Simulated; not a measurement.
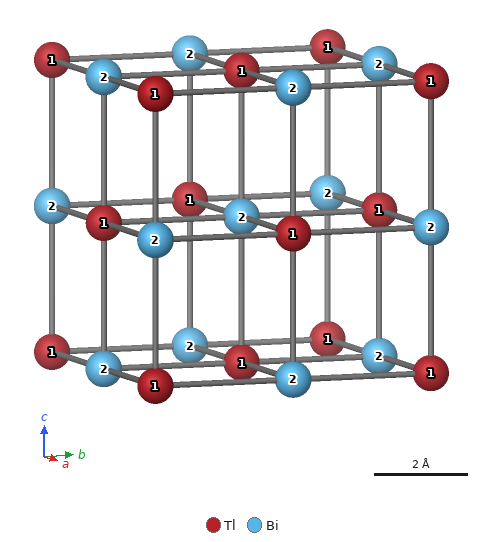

The input geometry (ball-and-stick view of the cell 4 times as large as that of the calculation, set on its symmetry axes, seen slightly off an axis; atoms are numbered from 1 in the order of the input). Near neighbours in the crystal (not all of them lie inside the picture): Tl has 6 Bi at 3.19 Å; Bi has 6 Tl at 3.19 Å.

Run report: TlBi, single-point calculation

System: TlBi (Fm-3m, 2 atoms in the cell).
Method: DFT, PBE, plane waves, PAW, no spin polarisation.

The structure was built on a prototype by a generator. Some settings of this run were made unusual or wrong on purpose. The geometry comes from this level: r2SCAN. Figures and captions count atoms from 1; the log counts them from 0 in places.

Input file:
```yaml
crystal:
  lattice:
    - [0.0, 3.1894653807, 3.1894653807]
    - [3.1894653807, 0.0, 3.1894653807]
    - [3.1894653807, 3.1894653807, 0.0]
  atoms:
    - { symbol: Tl, position: [0.0, 0.0, 0.0] }
    - { symbol: Bi, position: [0.5, 0.5, 0.5] }
kpoints:
  mp_grid: { grid: [1, 1, 1] }
hamiltonian:
  xc: pbe
scf:
  occupations: { method: fermi_dirac, width: 0.02 }
output:
  optics:
    e_range: [0, 15]
    de: 0.05
    sigma: 0.25
    scissors: 0
    scheme: fermi_dirac
    drude_damping: 0.05
    bands: auto
```

Run on 4 threads of Arm Neoverse V2, 24 GiB of memory available, shared host.

Run as:
```bash
dft run input.yaml --threads 4 --pin off --max-ram 3686MiB --backend cpu --events-out ev --progress --plain --runs-dir out
```

Output:
```
Engine: dft, aarch64-unknown-linux-gnu
Pseudopotentials: kind: paw
Pseudopotential: Tl, paw, valence charge 13, recommended cutoff 420 eV (normal), Tl.paw
Pseudopotential: Bi, paw, valence charge 15, recommended cutoff 420 eV (normal), Bi.paw
Functional definition: PBE
  parameter kappa = 0.804
  parameter beta = 0.06672455060314922
  exchange = pbe_x(kappa = kappa, mu = beta*pi^2/3)
  correlation = pbe_c(beta = beta)
Crystal: 2 atoms, lattice volume = 64.891 Å³
Basis set: ecut = 420 eV, 1243 PW (Γ)
Bands: 18, of which v1, the nominal top of the filled ones, is band 14 counted from 1 (13 counted from 0)
Symmetry: 48 space group operations
Space group: Fm-3m (ITA 225), of the structure as read, at distance tolerance 4.0e-5 Å
k-points: 1
Non-local potential: Tl, projectors of the file, l = 0: 2, l = 1: 2, l = 2: 2, l = 3: 1
Non-local potential: Bi, projectors of the file, l = 0: 2, l = 1: 2, l = 2: 2, l = 3: 2
PAW form: soft (Blöchl's): semilocal exchange-correlation on the pseudo side does not see the compensation charge
PAW one-centre angular grid: Tl, 590 points (default); XC on 64 Gauss nodes
PAW one-centre angular grid: Bi, 590 points (default); XC on 64 Gauss nodes
Initial density: superposition of atomic densities (neutral atoms: chi_scale 0, normalization atom), corrected by the library's trained network
Initial wavefunctions: pseudopotential atomic-orbital guess
Functional: x = pbe(κ = 0.804, μ = 0.2195149727645171), c = pbe(β = 0.06672455060314922)
SCF iter   1: F=—  HF=-23831.587098 eV  |F-HF|=—  |Δ(HF+E_count)|=         —  Δρ=2.93e-2  dr2=1.08e0  ethr=1.77e-3  ⟨swp⟩=6.0  Hψ=88  notcnv=0
preconditioner: auto → none  [insulator: Δε(μ)=5.670 eV  Ē_g=18.001 eV  σ=0.020 eV  W_gap=0.67  n_scr=14 (ndim 8)  ℏωp=24.4 eV  f_vac=0.001  D(μ)=66.67/eV (n_scr^D=2732)  ε∞_Penn≈2.8]
SCF iter   2: F=—  HF=-23831.346093 eV  |F-HF|=—  |Δ(HF+E_count)|=   2.41e-1  Δρ=1.46e-2  dr2=1.66e-1  ethr=1.77e-3  ⟨swp⟩=2.0  Hψ=43  notcnv=0
SCF iter   3: F=—  HF=-23831.369455 eV  |F-HF|=—  |Δ(HF+E_count)|=   2.34e-2  Δρ=6.47e-3  dr2=3.24e-2  ethr=5.94e-4  ⟨swp⟩=2.0  Hψ=30  notcnv=0
SCF iter   4: F=—  HF=-23831.377986 eV  |F-HF|=—  |Δ(HF+E_count)|=   8.53e-3  Δρ=1.24e-3  dr2=1.61e-3  ethr=1.16e-4  ⟨swp⟩=2.0  Hψ=31  notcnv=0
SCF iter   5: F=—  HF=-23831.377919 eV  |F-HF|=—  |Δ(HF+E_count)|=   6.74e-5  Δρ=3.66e-4  dr2=4.19e-5  ethr=5.76e-6  ⟨swp⟩=2.0  Hψ=30  notcnv=0
SCF iter   6: F=—  HF=-23831.377977 eV  |F-HF|=—  |Δ(HF+E_count)|=   5.78e-5  Δρ=5.44e-5  dr2=1.22e-6  ethr=1.50e-7  ⟨swp⟩=2.0  Hψ=28  notcnv=0
SCF iter   7: F=—  HF=-23831.378030 eV  |F-HF|=—  |Δ(HF+E_count)|=   5.35e-5  Δρ=4.46e-6  dr2=2.30e-8  ethr=4.34e-9  ⟨swp⟩=2.0  Hψ=28  notcnv=0
SCF iter   8: F=—  HF=-23831.378030 eV  |F-HF|=—  |Δ(HF+E_count)|=   7.97e-9  Δρ=6.95e-7  dr2=2.00e-10  ethr=8.22e-11  ⟨swp⟩=3.0  Hψ=40  notcnv=0
SCF iter   9: F=-23831.378030 eV  HF=-23831.378030 eV  |F-HF|=1.46e-11  |Δ(HF+E_count)|=  3.64e-12  Δρ=8.56e-8  dr2=2.47e-12  ethr=1.00e-12  ⟨swp⟩=4.0  Hψ=51  notcnv=0
SCF 1 converged in 9 iterations: F = -23831.378030 eV  dr2 = 2.47e-12
  greatest PAW one-centre occupation: 0.986 electrons in one spin orbital (limit 2), on the Bi atom at site 1 (counted from 0), in its partial waves of l = 2
```

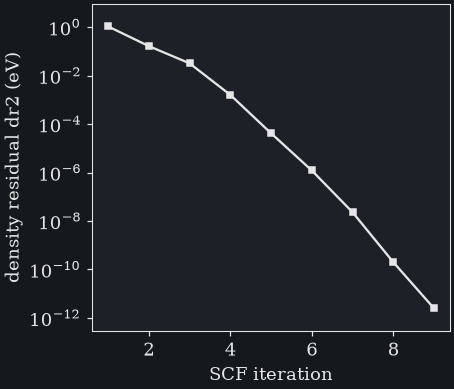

Convergence of the self-consistent field: density residual dr2 against the SCF iteration. The residual falls at every step.

```
NSCF: frozen V_eff on 1 k-points
Optics k sum: 0 of 1 k-points
Optics k sum: 1 of 1 k-points
Optics k sum: 0 of 1 k-points
Optics k sum: 1 of 1 k-points
Optics k sum: 0 of 1 k-points
Optics k sum: 1 of 1 k-points
Optics k sum: 0 of 1 k-points
Optics k sum: 1 of 1 k-points
Optics k sum: 0 of 1 k-points
Optics k sum: 1 of 1 k-points
Optics k sum: 0 of 1 k-points
Optics k sum: 1 of 1 k-points
WARN: output.optics: on 215 of the rows wanted, those up to 31.811 eV, the energy-loss function is not bounded in the bands left out, and is left empty along some axis. In full: what the bands over the 60 summed would add to eps1, eps2 and the energy-loss function is held between a lower and an upper bound (7 Lanczos steps). eps1, eps2 and their loss function (loss_summed_bands) are given on every row as the summed bands alone make them. Along an axis, on a row where the two bounds hold the loss function to about 1 % of the greater of itself and 0.5 % of |1/eps|, its cell (loss_completed) is given, with the completed eps1 and eps2 that it is formed of (a cell that is left empty reads nan in the table and null in the record). The two bounds hold it so along every axis on 85 of the 300 rows up to 15.000 eV; on the other 215, the lowest at 3.800 eV, those cells are left empty along some axis; the steps ended with no row wanted left that a further step could bound, as where the summed bands' own error is too great, or, of a sum inside the cells of its k-points, where these part, or are assumed to part, too far in what the bands left out add (a denser output.optics.nscf_kmesh narrows that). The run works to bound the rows up to 31.811 eV and no higher ones: a peak of the loss function over that energy may be left empty with no warning. To have the run work for it, set output.optics.bands.spectra_wanted_up_to to a higher energy. perfect_screening_sum, loss_f_sum_n_eff and, beside carriers, perfect_screening_limit are those of loss_summed_bands: over the bounded function the two sums would run over rows that are not all bounded, and lack what the bands left out lay past the top of the energy grid. Bounded is said of the bands left out alone, which are those that the basis at basis.ecutwfc holds: it says nothing of that cutoff, of the k-point mesh, of what the sum inside its cells errs by (eps2_relative_error), of the factors of all_electron_strengths, nor of how far the SCF is converged. The bands left out are taken at the k-points, and what their mean over the points' cells stands off that by is in neither bound: what is assumed of it, which the test of a row counts in, is 0.49 % of |eps| at the most among the values given; a lone k-point or star has no spread of its own, and two or three are taken to part by no less than one; an output.optics.nscf_kmesh whose points fall into four stars or more gives its own (unshifted, two points a side of a simple cubic cell, which gave two of 64 atoms their empty rows back, and three of a face- or body-centred one)
SCF converged after 9 iterations
Free energy (F): -23831.378030 eV
Harris-Foulkes:  -23831.378030 eV  (|F-HF|=1.46e-11)
Internal energy: -23831.301649 eV  (E = F + TS)
E sigma→0 (E₀):  -23831.339840 eV
Entropy (-TS):   -0.076382 eV (-38.191 meV/atom)
Fermi energy:    10.204359 eV
--- Per-component energies (eV) ---
  E_band       = -74.762484
  E_kinetic    = 655.120042
  E_local      = -2502.821080  (includes V_loc(G=0)·N_el)
  E_nonlocal   = 873.268976
  E_hartree    = 872.047064
  E_xc         = -390.223467
  E_vxc        = -296.501830  (∫ρ·V_xc dr)
  E_paw        = -20820.102808  (= ΣΔE_a)
  E_vpaw       = -547.922263  (= ΣTr[D̂ρ^β])
  E_aug_tail   = -0.000392  (compensation charges beyond the density's cutoff)
  E_ewald      = -2518.589984
  E_smearing   = -0.076382  (= −TS)
  E_closure    = -0.000000  (closes the sum)
  Σ components = -23831.378030   (vs F -23831.378030, Δ=0.00e0)
--- Band table (eV) ---
  k-point 0: bands = ["-11.2559", "-11.2559", "-11.2559", "-11.2424", "-11.2424", "-1.5720", "-1.3674", "-1.3674", "-1.3674", "-1.3345", "-1.3345", "6.8331", "10.1905", "10.1905", "10.1905", "15.5703", "15.5703", "15.5703"]
```

File optics_head.txt:
```
# E[eV]	eps2_interband_xx	eps2_interband_yy	eps2_interband_zz	eps2_interband_xy	eps2_interband_xz	eps2_interband_yz	eps1_interband_xx	eps1_interband_yy	eps1_interband_zz	eps1_interband_xy	eps1_interband_xz	eps1_interband_yz	eps2_xx	eps2_yy	eps2_zz	eps2_xy	eps2_xz	eps2_yz	eps1_xx	eps1_yy	eps1_zz	eps1
# format = dft-optics/6
# intraband_term = drude
# n_periodic_directions = 3
# eps1_interband_at_0(xx yy zz xy xz yz) = 76.233262 76.233262 76.233262 -0.000000 -0.000000 -0.000000
# eps1_interband_at_0_completed(xx yy zz) = 76.284651 76.284651 76.284651
# k_sum = mesh_cells
# eps2_relative_error = 0.2521
# drude_weight_relative_error = 0.0500
# eps1_interband_at_0_relative_error = 0.4447
# f_sum_interband_n_eff(xx yy zz) = 26.944053 26.944053 26.944053
# f_sum_interband_n_eff_momentum_only(xx yy zz) = 10.977787 10.977787 10.977787
# fermi_ev = 10.179802
# fermi_mp_grid = 1 1 1
# fermi_mp_shift = 0 0 0
# occupation_method = fermi_dirac
# smearing_width_ev = 2e-2
# drude_damping_ev = 5e-2
# drude_plasma_energy_squared_ev2(xx yy zz xy xz yz) = 78.186798 78.186798 78.186798 -0.000000 0.000000 -0.000000
# drude_plasma_energy_ev(xx yy zz) = 8.842330 8.842330 8.842330
# f_sum_intraband_n_eff(xx yy zz) = 3.679616 3.679616 3.679616
# unresolved_interband_energy_squared_ev2(xx yy zz xy xz yz) = 0.000000 0.000000 0.000000 0.000000 0.000000 0.000000
# f_sum_unresolved_interband_n_eff(xx yy zz) = 0.000000 0.000000 0.000000
# f_sum_n_eff(xx yy zz) = 30.623669 30.623669 30.623669 of n_electrons = 28.000000
# loss_f_sum_n_eff(xx yy zz) = 30.417863 30.417863 30.417863
# perfect_screening_sum(xx yy zz) = 0.999997 0.999997 0.999997
# perfect_screening_sum_on_rows(xx yy zz) = 0.999997 0.999997 0.999997
# perfect_screening_limit(xx yy zz) = 1.000000 1.000000 1.000000
# the maxima of the summed bands' own loss function (the loss_summed_bands columns) are measured between the rows too: peak_sampling_summed_bands says what part of their heights the rows count for, and missed_extrema_summed_bands lists those of which they count for under four fifths, the half width
# peak_sampling_summed_bands_xx(least_part_sampled least_sampled_at_ev n_extrema n_missed) = 9.976870e-1 4.771530938960737 4 0
# peak_sampling_summed_bands_yy(least_part_sampled least_sampled_at_ev n_extrema n_missed) = 9.976870e-1 4.7715309389607325 4 0
# peak_sampling_summed_bands_zz(least_part_sampled least_sampled_at_ev n_extrema n_missed) = 9.976870e-1 4.771530938960734 4 0
# peak_sampling_completed and missed_extrema_completed say the same of the loss function that is bounded in the bands left out (the loss_completed columns), of its maxima between two points that are bounded alone
# peak_sampling_completed_xx(least_part_sampled least_sampled_at_ev n_extrema n_missed) = none
# peak_sampling_completed_yy(least_part_sampled least_sampled_at_ev n_extrema n_missed) = none
# peak_sampling_completed_zz(least_part_sampled least_sampled_at_ev n_extrema n_missed) = none
# n_bands = 60
# n_bands_set_by = photon_energy
# the loss_summed_bands columns' heights are not shown to be converged in n_bands (drawn for output.optics.bands)
# valid_up_to_ev = 33.970900
# evaluated_top_ev = 69.550000
# all_electron_strengths = true
# band_completion = completed
# the eps1, eps2 and loss_summed_bands columns, and eps_inf_summed_bands or eps1_interband_at_0, are the summed bands' own on every row. eps_inf is eps_inf_completed where that is given along all three axes. loss_summed_bands is the loss function of that eps1 and eps2 (beside carriers the total's).
# response = whole
# tolerance = 0.01
# method = lanczos_chains
# lanczos_steps = 7
# chains_run = together
# ended_by = wanted_rows_settled
# boundable_up_to_ev = 34.720890
# wanted_up_to_ev = 31.810776
# the run works to bound the rows up to wanted_up_to_ev and no higher ones, so that a peak of the completed columns over that energy may read nan with no warning: a higher spectra_wanted_up_to under output.optics.bands (a deck at auto types it in the place of auto) has the run work for it too
# change_inside_cells = 0.0049 (assumed)
# the bands left out are taken at the k-points, and what their mean over the points' cells stands off that by is in neither bound: this much, as a part of |eps| at the most among the values given, which the test of a row counts in (under method = linear_solves it holds an estimate of how far a sum a
# bound_at_0(xx yy zz) = bounded bounded bounded
# rows_by_bound_xx(bounded bounds_too_wide limited_by_band_error limited_by_mesh_spread above_boundable_range not_finite) = 85 0 0 215 0 0
# rows_by_bound_yy(bounded bounds_too_wide limited_by_band_error limited_by_mesh_spread above_boundable_range not_finite) = 85 0 0 215 0 0
# rows_by_bound_zz(bounded bounds_too_wide limited_by_band_error limited_by_mesh_spread above_boundable_range not_finite) = 85 0 0 215 0 0
# bounded_ranges_ev_xx = 0.050000-3.750000 5.650000-6.100000
# bounded_ranges_ev_yy = 0.050000-3.750000 5.650000-6.100000
# bounded_ranges_ev_zz = 0.050000-3.750000 5.650000-6.100000
```

What the run reported:

| quantity | value |
| --- | --- |
| outcome | converged |
| space group (tolerance 0.01 Å) | Fm-3m (225) |
| electrons treated | 28 |
| free energy | −23831.3780 eV |
| Fermi energy | 10.204 eV |
| band gap | none (metallic) |
| wall time | 4.8 s (CPU time 12 s) |
| peak memory | 0.45 GiB |

Some settings of this run were drawn to be unusual or wrong. It converged; results that depend on the unusual settings are not reference values. Notes on the run: the optical spectrum is taken on partly filled bands.
